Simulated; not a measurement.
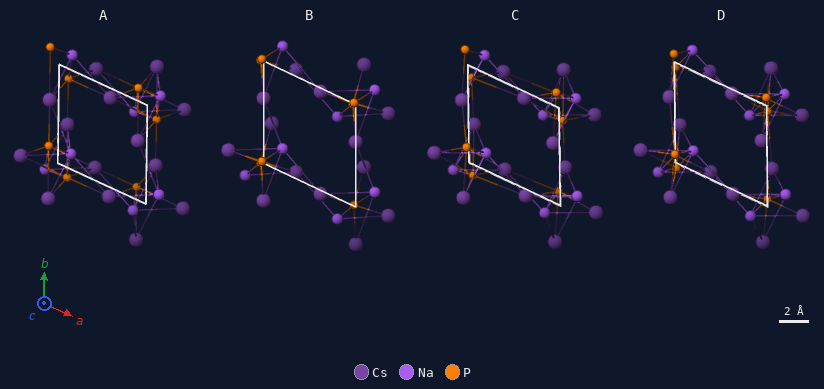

4 geometries from one relaxation of crystalline Cs2NaP (built on the K2SbAu-63 type type), in shuffled order. The picture is a ball-and-stick view of the cell of the calculation, reduced to other axes, seen along the c axis. Lengths and directions refer to the drawn axes.

Case: shaken.

Theory: DFT, PBEsol, plane waves, PAW. Settings: plane-wave cutoff 420 eV; k-point mesh 4 × 4 × 2; occupations fermi dirac; smearing width 0.05 eV; no spin polarisation; cell and atoms relaxed; force threshold 0.01 eV/Å; at most 120 steps.

Order the frames from highest to lowest energy.

Answer. B, D, C, A. They are steps 0, 4, 7, 15, at +119 meV per atom, +63.5 meV per atom, +24.8 meV per atom relative to the last. The atom that moves furthest relative to the cell is a P atom (1.37 Å along [3 −2 0]). Largest moves by element: P 1.37 Å, Cs 0.98 Å, Na 0.54 Å. The drawn cell changes as follows: a 7.213 → 6.869 Å (−4.8 %), b 7.237 → 6.983 Å (−3.5 %), c 8.991 → 8.694 Å (−3.3 %), α 90.3° → 90.0°, γ 115.3° → 114.0°; the volume changes by −10.2 %. Among the contacts that change: Cs–P 5.255 → 3.538 Å, Cs–P 5.194 → 3.539 Å, Cs–P 5.075 → 3.509 Å, Cs–P 4.958 → 3.509 Å. New bonds form, among them: Cs–P (4.96 → 3.51 Å), Cs–P (5.07 → 3.51 Å), Cs–P (5.19 → 3.54 Å), Cs–P (5.25 → 3.54 Å). Among the angles between lasting bonds that change: Cs–P–Cs 104.1° → 163.7°, Na–P–Na 175.0° → 123.7°, Cs–P–Cs 112.5° → 163.7°. The space group (tolerance 0.01 Å) goes from P1 (No. 1) to P2_1 (No. 4). Over 13 accepted moves (15 points after the start) the energy falls by 119 meV per atom. Largest force component: 0.67 eV/Å at the start, 0.0019 eV/Å at the end. The pressure goes from −0.23 to 0.00 GPa. The line search rejected the trial step at point 13 of the run. At 1 point the geometry stayed and the basis and grid were re-selected for the new cell (energy shift of 0.1 meV per atom at most each time). The run took 120 s on 4 threads of Arm Neoverse V1 (shared host), peak memory 0.84 GiB.
